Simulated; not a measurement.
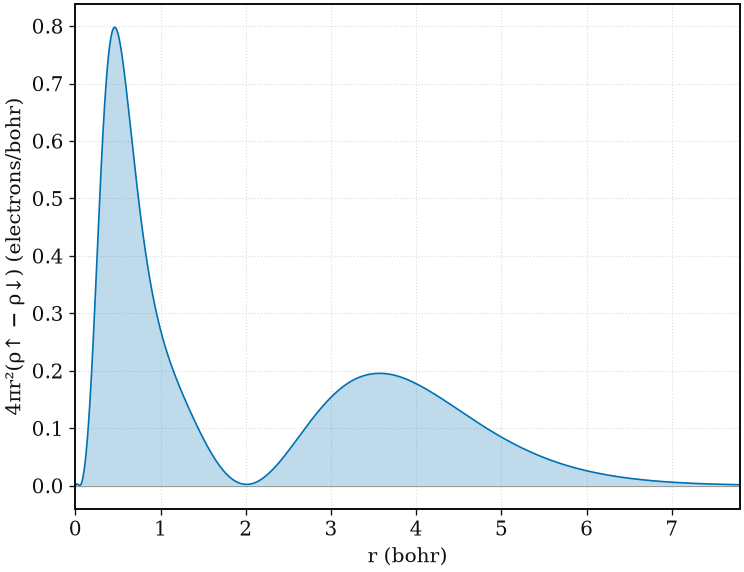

System: the arsenic ion As³⁺, configuration [Ar] 3d9.5 4s2 5s0.5 (3d: 5 up, 4.5 down, 5s: 0.5 up, 0 down). All numbers are computed, not measured: scalar-relativistic Kohn-Sham, LDA (Slater exchange, Perdew-Wang correlation), spin-polarised, spherical densities, finite nucleus (the in-house radial solver).

The plot shows the radial spin density.

Describe it and give its main numbers.

Answer. The curve integrates to 1 unpaired electron, held by 3d (+0.5) and 5s (+0.5). Its largest value, 0.798 electrons/bohr, lies near r = 0.46 bohr. Regions of the opposite sign are negligible.

Timing: the run behind this took 0.18 s of wall time on one thread (processor not recorded).
